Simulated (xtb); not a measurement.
**C3H8NSi+ (SMILES [NH3+]C1C=C[SiH2]1): GFN0-xTB**

Aim: the vertical singlet–triplet gap of C3H8NSi+ at GFN0-xTB, from 2 runs. 

The calculation is run with xtb 6.7.1.

5 further runs of the same task are left out: 5 set aside as unsound or not needed.

**1. The structure to begin with**

C3H8NSi+: 13 atoms, total charge +1, spin state singlet. As SMILES, `[NH3+]C1C=C[SiH2]1`. The shape is that of a GFN2-xTB optimisation.

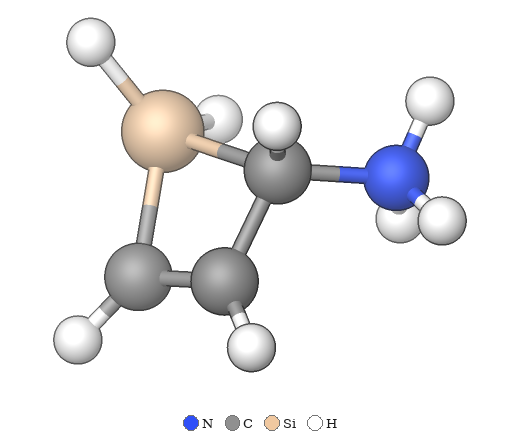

The structure, seen from a chosen angle (nitrogen blue, carbon grey, silicon light orange, hydrogen white).

**2. Energy and forces at GFN0-xTB**

Contents of detailed.inp:

```
$chrg 1
$spin 0
$end
```

Contents of coord:

```
$coord
     -2.864598037798      1.003293394086      0.855327838528  n
     -0.019483076345      0.850149988947      0.886602805891  c
      1.097666316750      1.355500549194     -1.673106818960  c
      2.442527707863     -0.706266241818     -2.234355477974  c
      1.657063044162     -2.522160766754      0.743437154689  si
     -3.456025623022      2.795868698645      0.383538814254  h
     -3.547828518156     -0.235252005255     -0.474151181930  h
     -3.600929822258      0.539290041446      2.588471256467  h
      0.632491333912      2.179799084756      2.315953852035  h
      0.863642633476      3.075661548657     -2.738326538150  h
      3.603424260743     -0.988836989233     -3.878058158435  h
     -0.350033970064     -4.411395562588      0.537003472835  h
      3.542083750737     -2.935632842822      2.687662980749  h
$end
```

Command:

```
$ xtb coord --json --grad --gfn 0 -I detailed.inp > out.txt 2> xtb.err
```

What it wrote:

```text
* xtb version 6.7.1
[...]
          :  # basis functions                  42          :
[...]
          :  # electrons                        28          :
[...]
 Zeroth order Hamiltonian       ...        0 min,  0.000 sec ( 11.325%)
[...]
         ::                     SUMMARY                     ::
         :::::::::::::::::::::::::::::::::::::::::::::::::::::
         :: total energy             -13.762692695537 Eh    ::
         :: gradient norm              0.043176480548 Eh/a0 ::
         :: HOMO-LUMO gap              3.785506598667 eV    ::
         ::.................................................::
         :: H0 energy                -15.216757907609 Eh    ::
         :: repulsion energy           0.225098005872 Eh    ::
         :: electrostat energy         1.244889628207 Eh    ::
         :: -> Gsolv                   0.000000000000 Eh    ::
         ::    -> Gsasa                0.000000000000 Eh    ::
         ::    -> Gshift               0.000000000000 Eh    ::
         :: dispersion energy         -0.003114562828 Eh    ::
         :: short-range corr.         -0.012807859180 Eh    ::
         :: add. restraining           0.000000000000 Eh    ::
         :: total charge               1.000000000000 e     ::
         :::::::::::::::::::::::::::::::::::::::::::::::::::::
[...]
        14        2.0000           -0.4194345             -11.4134 (HOMO)
        15                         -0.2803197              -7.6279 (LUMO)
[...]
     #   Z          covCN         q      C6AA      α(0)
     1   7 n        3.482    -1.254    65.572    12.125
     2   6 c        3.740     0.092    21.414     6.681
     3   6 c        3.252    -0.000    28.569     8.632
     4   6 c        2.866    -0.311    38.697    10.165
     5  14 si       3.936     0.517   136.396    21.557
     6   1 h        0.859     0.444     0.407     0.999
     7   1 h        0.859     0.429     0.430     1.027
     8   1 h        0.859     0.439     0.414     1.008
     9   1 h        0.925     0.161     1.317     1.794
    10   1 h        0.926     0.184     1.181     1.700
    11   1 h        0.926     0.263     0.829     1.424
    12   1 h        0.918     0.019     2.753     2.595
    13   1 h        0.922     0.017     2.784     2.610
[...]
     #   Z sym  total        # sym  WBO       # sym  WBO       # sym  WBO
 ---------------------------------------------------------------------------
     1   7 n    3.887 --     8 h    0.970     7 h    0.969     6 h    0.967
                             2 c    0.947
     2   6 c    3.814 --     3 c    1.027     9 h    0.960     1 n    0.947
                             5 si   0.817
     3   6 c    3.982 --     4 c    1.899     2 c    1.027    10 h    0.966
     4   6 c    3.890 --     3 c    1.899    11 h    0.965     5 si   0.929
     5  14 si   3.677 --     4 c    0.929    13 h    0.891    12 h    0.887
                             2 c    0.817
     6   1 h    0.972 --     1 n    0.967
     7   1 h    0.974 --     1 n    0.969
     8   1 h    0.973 --     1 n    0.970
     9   1 h    0.991 --     2 c    0.960
    10   1 h    0.987 --     3 c    0.966
[...]
          | TOTAL ENERGY              -13.762692695537 Eh   |
          | GRADIENT NORM               0.043176480548 Eh/α |
          | HOMO-LUMO GAP               3.785506598667 eV   |
           -------------------------------------------------
[...]
```

Standard error:

```text
normal termination of xtb
```

It took 0.026 s on 1 thread of Intel Xeon 6975P-C (Granite Rapids), shared host.

**3. The triplet**

Contents of input.xyz:

```xyz
13
C3H8NSi
N     -1.51588000     0.53092000     0.45262000
C     -0.01031000     0.44988000     0.46917000
C      0.58086000     0.71730000    -0.88537000
C      1.29253000    -0.37374000    -1.18237000
Si     0.87688000    -1.33467000     0.39341000
H     -1.82885000     1.47951000     0.20296000
H     -1.87743000    -0.12449000    -0.25091000
H     -1.90553000     0.28538000     1.36976000
H      0.33470000     1.15350000     1.22555000
H      0.45702000     1.62757000    -1.44906000
H      1.90685000    -0.52327000    -2.05218000
H     -0.18523000    -2.33441000     0.28417000
H      1.87439000    -1.55347000     1.42225000
```

Command:

```
$ xtb input.xyz --gfn 0 --json --chrg 1 -u 2 --grad > input.out 2> xtb.err
```

What it wrote, shortened:

```text
* xtb version 6.7.1
[...]
          :  # basis functions                  42          :
[...]
          :  # electrons                        28          :
[...]
 Zeroth order Hamiltonian       ...        0 min,  0.000 sec ( 11.921%)
[...]
         ::                     SUMMARY                     ::
         :::::::::::::::::::::::::::::::::::::::::::::::::::::
         :: total energy             -13.623578548964 Eh    ::
         :: gradient norm              0.165796342391 Eh/a0 ::
         :: HOMO-LUMO gap              0.708453052344 eV    ::
         ::.................................................::
         :: H0 energy                -15.077643761042 Eh    ::
         :: repulsion energy           0.225098005877 Eh    ::
         :: electrostat energy         1.244889628207 Eh    ::
         :: -> Gsolv                   0.000000000000 Eh    ::
         ::    -> Gsasa                0.000000000000 Eh    ::
         ::    -> Gshift               0.000000000000 Eh    ::
         :: dispersion energy         -0.003114562828 Eh    ::
         :: short-range corr.         -0.012807859180 Eh    ::
         :: add. restraining           0.000000000000 Eh    ::
         :: total charge               1.000000000000 e     ::
         :::::::::::::::::::::::::::::::::::::::::::::::::::::
[...]
        15        1.0000           -0.2803197              -7.6279 (HOMO)
        16        0.0000           -0.2542845              -6.9194 (LUMO)
[...]
          | TOTAL ENERGY              -13.623578548964 Eh   |
          | GRADIENT NORM               0.165796342391 Eh/α |
          | HOMO-LUMO GAP               0.708453052344 eV   |
           -------------------------------------------------
[...]
```

Standard error:

```text
normal termination of xtb
```

It took 0.025 s on 1 thread of Intel Xeon 6975P-C (Granite Rapids), shared host.

**4. Summary of results**

At GFN0-xTB:

| quantity | value |
| --- | --- |
| singlet: total energy | -13.76269 Eh |
| singlet: HOMO energy | -11.41 eV |
| singlet: LUMO energy | -7.63 eV |
| singlet: HOMO–LUMO gap | 3.79 eV |
| singlet: dispersion energy | -8.18 kJ/mol |
| singlet: largest force on an atom | 1.286 eV/Å |
| singlet: mean polarisability (D4 model) | 72.3 bohr³ |
| triplet: total energy | -13.62358 Eh |
| triplet: HOMO energy (partly filled) | -7.63 eV |
| triplet: LUMO energy | -6.92 eV |
| triplet: dispersion energy | -8.18 kJ/mol |
| triplet: largest force on an atom | 5.461 eV/Å |
| triplet: mean polarisability (D4 model) | 72.3 bohr³ |
| vertical energy of the triplet above the singlet | 3.785 eV |

The method runs without spin polarisation, so open shells lack the exchange term that lowers high spin: such gaps come out too high and can have the wrong sign. The largest force (singlet) is 1.29 eV/Å: the shape isn't a stationary point for this species at this level. At this shape the triplet lies 3.79 eV (365 kJ/mol) above the singlet.
